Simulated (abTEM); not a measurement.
# How HgF₂ diffracts electrons along [110]

HgF₂, cubic, space group Fm3̄m (No. 225), with a = 5.639 Å. A parallel beam of 200 keV electrons enters along [110]; the intensities behind ever thicker crystals come from a multislice simulation (abTEM), averaged over 3 snapshots of vibrating atoms. Each diffracted beam stands for itself alone; its equivalents by symmetry are as strong.

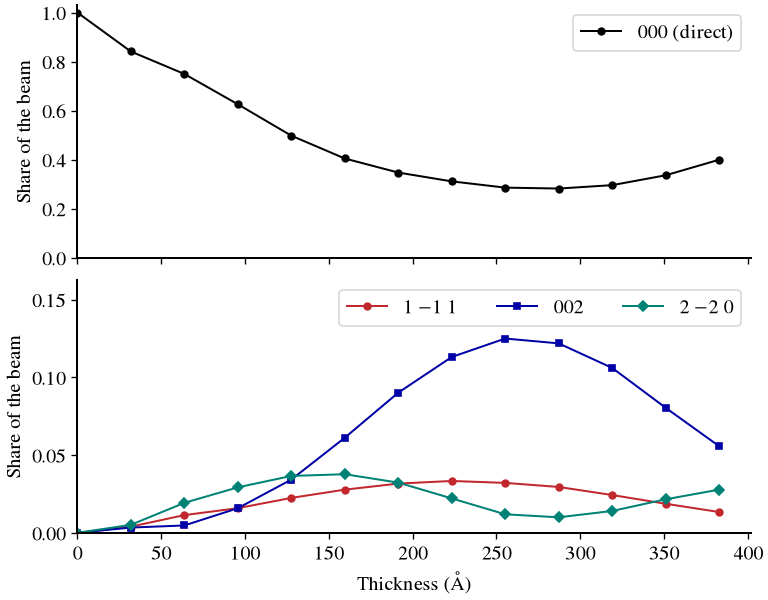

The direct beam falls to 28 % near 287 Å and is back at 40 % near 383 Å. This swing comes from repeated scattering: what leaves the direct beam returns to it further down. The strongest diffracted beam, 002, reaches 12.5 % at 255 Å. The run says nothing on whether this crystal structure is the stable one.

Run time: 2.1 min on 1 thread of Intel Xeon at 2.80GHz (Skylake/Cascade Lake), shared host (abTEM, diffraction pattern, HgF2).
